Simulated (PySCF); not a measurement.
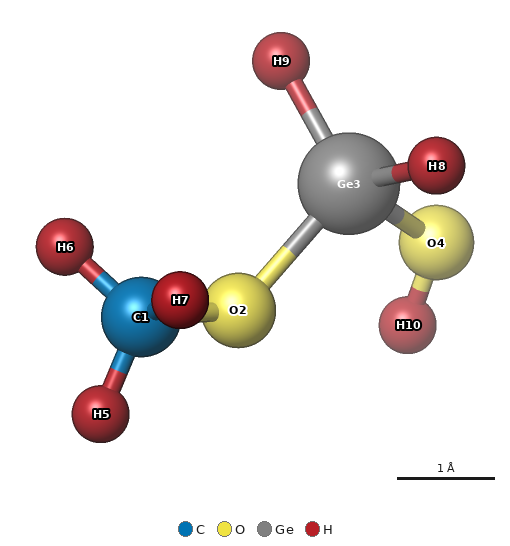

The starting structure (ball-and-stick view, seen at a tilt; atoms are numbered from 1 in the order of the input). Sticks mark near contacts. Bond lengths as drawn: C–H 1.09 Å, C–O 1.41 Å, Ge–H 1.51 Å, Ge–O 1.72 to 1.76 Å and H–O 0.96 Å.

**Run report: CH$_{6}$GeO$_{2}$, geometry relaxation**

- system: CH$_{6}$GeO$_{2}$
- method: PBE0-D3(BJ)/def2-SVPD geometry optimisation, gas phase (PySCF 2.14.0)

**The input**
```
{"job": {"xc": "PBE0", "basis": "def2-SVPD", "d3": "d3bj", "grid": 2, "kind": "geom"}, "charge": 0, "multiplicity": 1}
C      1.618121     0.339592     0.128525
O      0.238102     0.576737    -0.039600
Ge    -1.059776    -0.614462    -0.042505
O     -2.439195     0.384996    -0.280043
H      2.101376     1.314538     0.207771
H      2.035085    -0.196793    -0.726219
H      1.821573    -0.233730     1.034843
H     -1.159580    -1.309743     1.290683
H     -0.927784    -1.574269    -1.197173
H     -2.227921     1.313135    -0.376284
```

The first line tells a small driver script what to run in PySCF; the rest is the geometry in Å.

Launch command:
```bash
OMP_NUM_THREADS=1 python <driver script> task.json out
```

**What the program printed**
```
step   0  E = -2268.32764774  max force = 0.027534
step   1  E = -2268.33016799  max force = 0.013039
step   2  E = -2268.33096367  max force = 0.004591
step   3  E = -2268.33103882  max force = 0.000864
step   4  E = -2268.33105542  max force = 0.000441
step   5  E = -2268.33106047  max force = 0.000387
optimisation converged
```

**Trajectory as extended XYZ (Å, eV, eV/Å), 6 frames, from step=0 to step=5**
```
10
Properties=species:S:1:pos:R:3:forces:R:3 step=0 energy=-61724.33924
C     1.6181    0.3396    0.1285   -0.7937   0.1133  -0.1121
O     0.2381    0.5767   -0.0396    0.5768   0.4087   0.0163
Ge   -1.0598   -0.6145   -0.0425    0.8894  -0.6004   0.1420
O    -2.4392    0.3850   -0.2800   -1.4158   0.6790  -0.2023
H     2.1014    1.3145    0.2078    0.2281   0.1798   0.0349
H     2.0351   -0.1968   -0.7262    0.2074  -0.1757  -0.2942
H     1.8216   -0.2337    1.0348    0.1352  -0.1851   0.3554
H    -1.1596   -1.3097    1.2907    0.0081  -0.2850   0.5509
H    -0.9278   -1.5743   -1.1972    0.1112  -0.3891  -0.4673
H    -2.2279    1.3131   -0.3763    0.0533   0.2544  -0.0237
10
Properties=species:S:1:pos:R:3:forces:R:3 step=1 energy=-61724.40782
C     1.6197    0.3187    0.1372    0.2437   0.0635   0.0169
O     0.2934    0.7247   -0.0387   -0.5039  -0.3028  -0.0152
Ge   -1.0433   -0.4830   -0.0530   -0.3086   0.4966  -0.0788
O    -2.5037    0.5557   -0.3023    0.6705  -0.5196   0.1175
H     2.2403    1.2250    0.2221    0.0030  -0.0724   0.0001
H     1.9983   -0.2700   -0.7188   -0.0300  -0.0040   0.0094
H     1.7687   -0.2767    1.0576   -0.0337   0.0102  -0.0108
H    -1.1252   -1.1989    1.3216    0.0018   0.1208  -0.2052
H    -0.8780   -1.4621   -1.2460   -0.0293   0.1625   0.1702
H    -2.2352    1.4767   -0.3830   -0.0135   0.0452  -0.0041
10
Properties=species:S:1:pos:R:3:forces:R:3 step=2 energy=-61724.42947
C     1.6139    0.3190    0.1374    0.0779  -0.0113   0.0069
O     0.2834    0.7247   -0.0403   -0.0577  -0.0470   0.0050
Ge   -1.0390   -0.4758   -0.0548   -0.1634   0.1793  -0.0369
O    -2.4856    0.5399   -0.2981    0.2361  -0.1012   0.0309
H     2.2442    1.2169    0.2170   -0.0238  -0.0041  -0.0068
H     1.9844   -0.2804   -0.7143   -0.0123  -0.0004   0.0027
H     1.7546   -0.2726    1.0610   -0.0092   0.0059  -0.0002
H    -1.1196   -1.1858    1.3063    0.0032  -0.0125   0.0176
H    -0.8734   -1.4409   -1.2401    0.0087  -0.0136  -0.0152
H    -2.2281    1.4650   -0.3773   -0.0595   0.0049  -0.0040
10
Properties=species:S:1:pos:R:3:forces:R:3 step=3 energy=-61724.43152
C     1.6156    0.3157    0.1390    0.0108  -0.0006  -0.0003
O     0.2846    0.7230   -0.0406    0.0272   0.0011   0.0108
Ge   -1.0392   -0.4710   -0.0572   -0.0381   0.0112  -0.0100
O    -2.4798    0.5387   -0.2968    0.0445   0.0188   0.0005
H     2.2449    1.2142    0.2103    0.0004   0.0035  -0.0045
H     1.9825   -0.2908   -0.7087   -0.0033  -0.0029   0.0026
H     1.7547   -0.2683    1.0673   -0.0037   0.0031  -0.0002
H    -1.1185   -1.1851    1.3026   -0.0003  -0.0118   0.0104
H    -0.8719   -1.4344   -1.2446    0.0017  -0.0125  -0.0084
H    -2.2381    1.4680   -0.3747   -0.0392  -0.0099  -0.0009
10
Properties=species:S:1:pos:R:3:forces:R:3 step=4 energy=-61724.43197
C     1.6188    0.3133    0.1408   -0.0161  -0.0019  -0.0024
O     0.2883    0.7224   -0.0406    0.0222   0.0055   0.0099
Ge   -1.0396   -0.4676   -0.0598    0.0158  -0.0169  -0.0022
O    -2.4796    0.5402   -0.2962   -0.0101   0.0227  -0.0048
H     2.2500    1.2110    0.2037    0.0019   0.0021  -0.0039
H     1.9826   -0.3014   -0.7023    0.0024  -0.0039   0.0013
H     1.7565   -0.2632    1.0739    0.0018   0.0015   0.0018
H    -1.1188   -1.1869    1.2982   -0.0024  -0.0020   0.0010
H    -0.8727   -1.4300   -1.2490   -0.0030  -0.0015  -0.0014
H    -2.2507    1.4723   -0.3723   -0.0125  -0.0055   0.0008
10
Properties=species:S:1:pos:R:3:forces:R:3 step=5 energy=-61724.43211
C     1.6209    0.3106    0.1427   -0.0119   0.0011  -0.0024
O     0.2916    0.7222   -0.0405    0.0032   0.0017   0.0073
Ge   -1.0393   -0.4649   -0.0625    0.0199  -0.0121  -0.0015
O    -2.4802    0.5425   -0.2955   -0.0176   0.0055  -0.0037
H     2.2545    1.2074    0.1960    0.0037  -0.0012  -0.0029
H     1.9821   -0.3129   -0.6950    0.0018  -0.0038   0.0008
H     1.7583   -0.2574    1.0810    0.0011   0.0010   0.0018
H    -1.1196   -1.1887    1.2933   -0.0016   0.0027  -0.0015
H    -0.8745   -1.4251   -1.2541   -0.0029   0.0036   0.0003
H    -2.2590    1.4763   -0.3689    0.0043   0.0016   0.0016
```

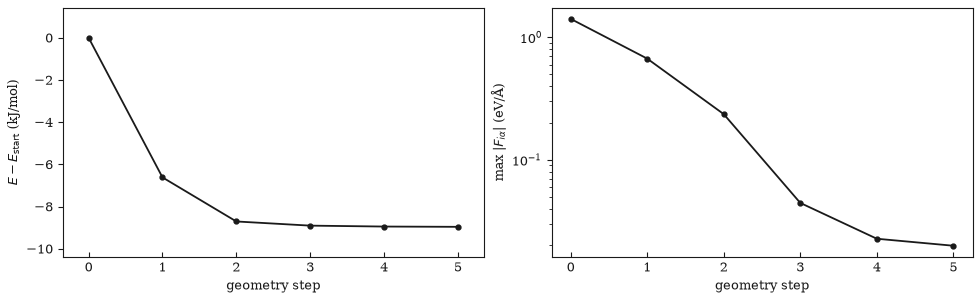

Progress of the relaxation, step by step (steps are counted from 0).

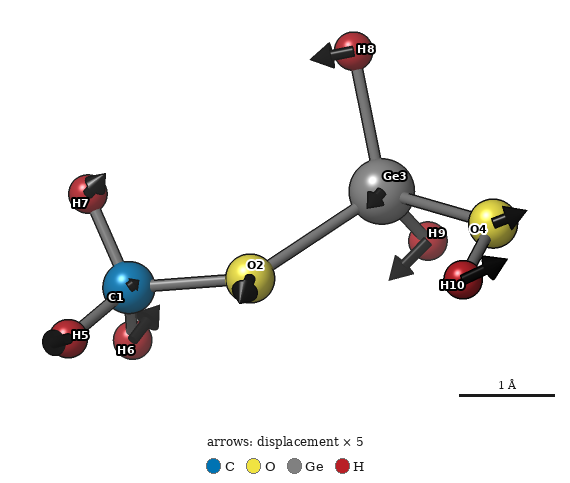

The starting structure with the displacements as black arrows, magnified 5 times (ball-and-stick view, seen at a tilt). The two geometries are laid on each other by the best rigid fit. The largest move after the best rigid fit is that of H9, 0.12 Å. Largest moves by element: H 0.12 Å, O 0.10 Å, Ge 0.05 Å, C 0.03 Å. Distances before and after: Ge3–O4 1.720 → 1.774 Å, Ge3–H8 1.507 → 1.539 Å, O2–Ge3 1.762 → 1.784 Å, C1–H7 1.092 → 1.105 Å. Among the angles that change: C1–O2–Ge3 127.4° → 120.9°. After 5 geometry steps the energy has fallen by 8.96 kJ/mol. The largest force component goes from 1.4 to 0.02 eV/Å. (Atoms are counted from 1 in the order of the input.)

**Summary**

- outcome: converged
- total energy: −2268.331060 hartree
- dipole moment: 1.85 D
- point group: C1
- hardware: 1 CPU thread, shared host
- wall time: 1.7 min
- peak memory: 0.6 GiB

Hardware: one thread of Arm Neoverse N1. The machine was shared with other jobs.
